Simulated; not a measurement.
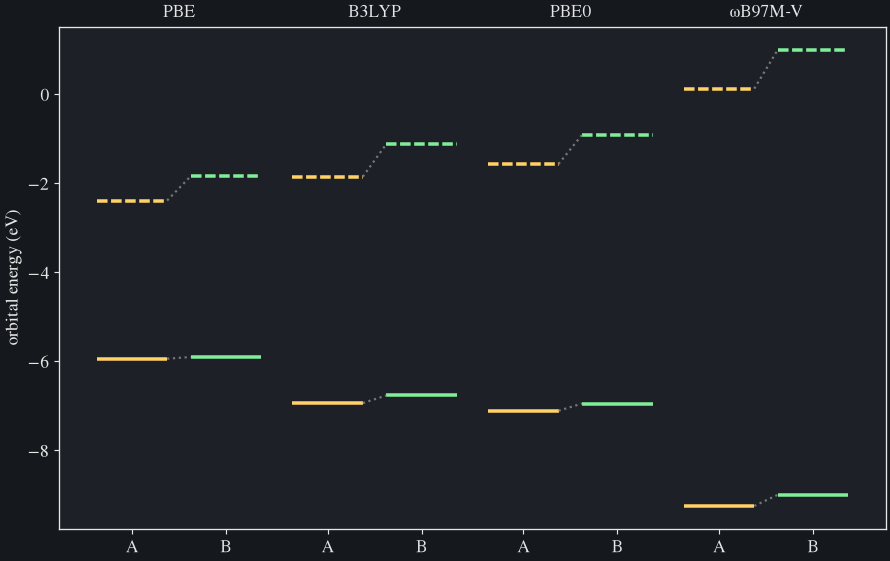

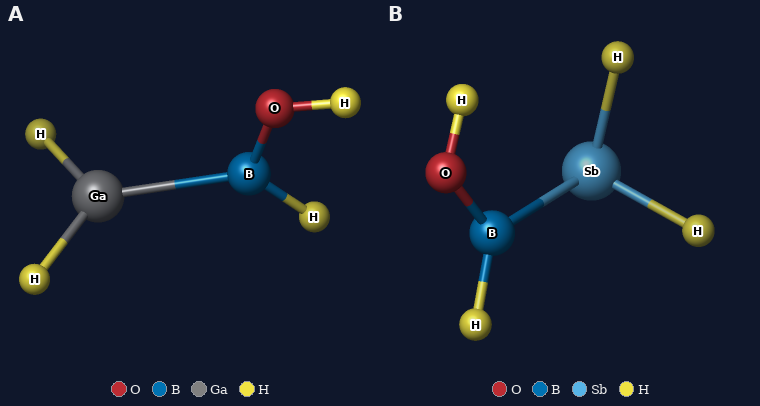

One change: A, GaBH₄O (SMILES O[BH][GaH2]), becomes B, BSbH₄O (SMILES O[BH][SbH2]). GaH₂ on B is replaced by SbH₂. HOMO (solid) and LUMO (dashed) computed in def2-TZVPP at PBE0-D4/def2-TZVP geometries, both minima by their frequencies, gas phase. Empty levels above zero depend strongly on the basis.

What does the change do to HOMO and LUMO?

PBE: the HOMO rises by 0.04 eV, the LUMO rises by 0.54 eV, and the separation goes from 3.55 to 4.06 eV. B3LYP: the HOMO rises by 0.17 eV, the LUMO rises by 0.73 eV, and the separation goes from 5.09 to 5.65 eV. PBE0: the HOMO rises by 0.16 eV, the LUMO rises by 0.66 eV, and the separation goes from 5.54 to 6.04 eV. ωB97M-V: the HOMO rises by 0.25 eV, the LUMO rises by 0.87 eV, and the separation goes from 9.37 to 10.00 eV.

Do the functionals agree on the effect?

They agree on the direction for both levels; the HOMO shift lies between 0.04 and 0.25 eV and the LUMO shift between 0.54 and 0.87 eV, while the separations themselves differ by up to 5.9 eV between functionals.

Note: core potentials past krypton; spin-orbit coupling is left out, and with Sb it can shift these values.
